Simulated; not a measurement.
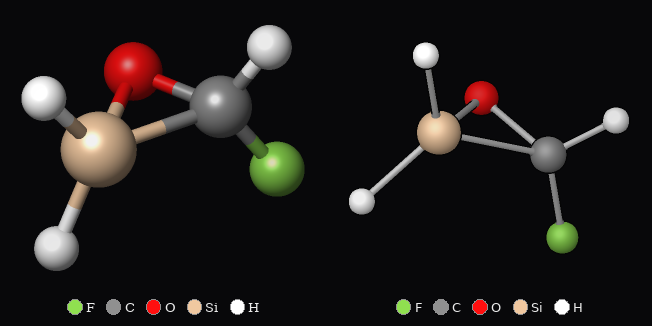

The same structure drawn twice, from different directions.

The computed structure is the end point of a PBE-D4/def2-SVP optimisation. No frequency run is at hand to confirm it as a minimum.

Description:

Formula CH₃FOSi. SMILES: `F[C@H]1O[SiH2]1`. Independent rings (smallest set): 1 of 3 members. Among its groups: C–F bond, Si–H bond, Si–O bond. This geometry has C1 symmetry.

Timing: the calculation behind this (7 atoms in its input) needed 11 s (wall time) on 2 threads of Arm Neoverse V1. The host was shared with other jobs. The program was a development build.
